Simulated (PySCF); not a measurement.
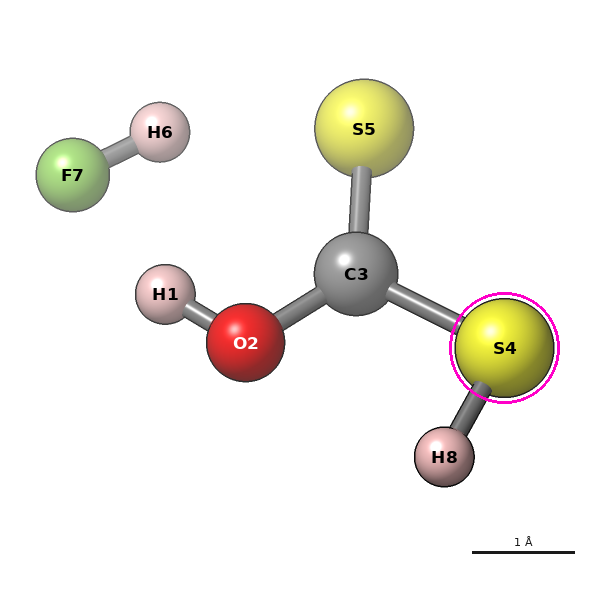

Orthographic view. Distant atoms are faded towards the background colour. Computed geometry: PBE0-D4/def2-TZVP optimisation. No frequency run is at hand to confirm it as a minimum.

### Which atoms are bonded to the circled atom?

The circled atom is S4; it is bonded to C3, H8.

### Which atom is nearest the viewer?

H8, 1.2 Å in front of the mean position.

### What is the shortest path along bonds from the circled atom to H1?

S4–C3–O2–H1, 3 bonds; through space the two are 3.44 Å apart.

The PBE0-D4/def2-TZVP run behind this (8 atoms in its input) took 5.2 min of wall time on 4 threads of Intel Xeon at 2.5 GHz. The host was shared with other jobs, which can slow a run.
